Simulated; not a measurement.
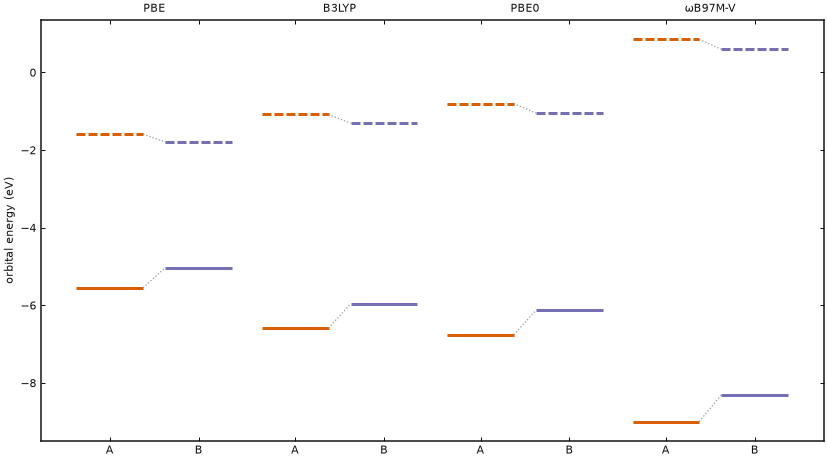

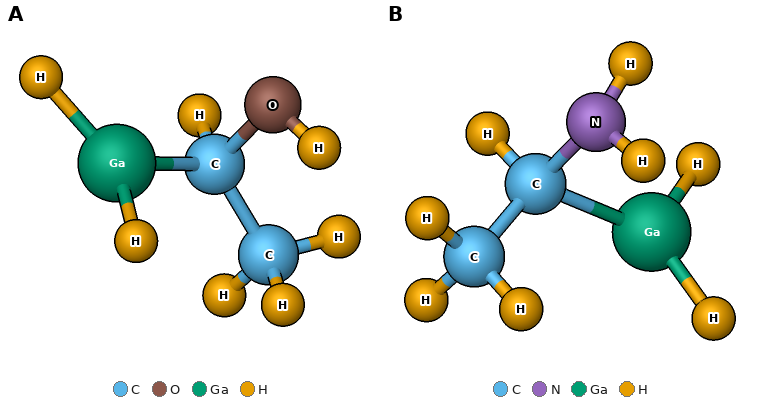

One change: A, C₂H₇GaO (SMILES C[C@H](O)[GaH2]), becomes B, C₂H₈GaN (SMILES C[C@@H](N)[GaH2]). OH on C is replaced by NH₂. HOMO (solid) and LUMO (dashed) computed in def2-TZVPP at PBE0-D4/def2-TZVP geometries, both minima by their frequencies, gas phase. Empty levels above zero depend strongly on the basis.

> What does the change do to HOMO and LUMO?

PBE: the HOMO rises by 0.52 eV, the LUMO falls by 0.21 eV, and the separation goes from 3.96 to 3.23 eV. B3LYP: the HOMO rises by 0.63 eV, the LUMO falls by 0.23 eV, and the separation goes from 5.50 to 4.65 eV. PBE0: the HOMO rises by 0.64 eV, the LUMO falls by 0.25 eV, and the separation goes from 5.96 to 5.07 eV. ωB97M-V: the HOMO rises by 0.69 eV, the LUMO falls by 0.26 eV, and the separation goes from 9.85 to 8.90 eV.

> Do the functionals agree on the effect?

They agree on the direction for both levels; the HOMO shift lies between 0.52 and 0.69 eV and the LUMO shift between −0.26 and −0.21 eV, while the separations themselves differ by up to 5.9 eV between functionals.
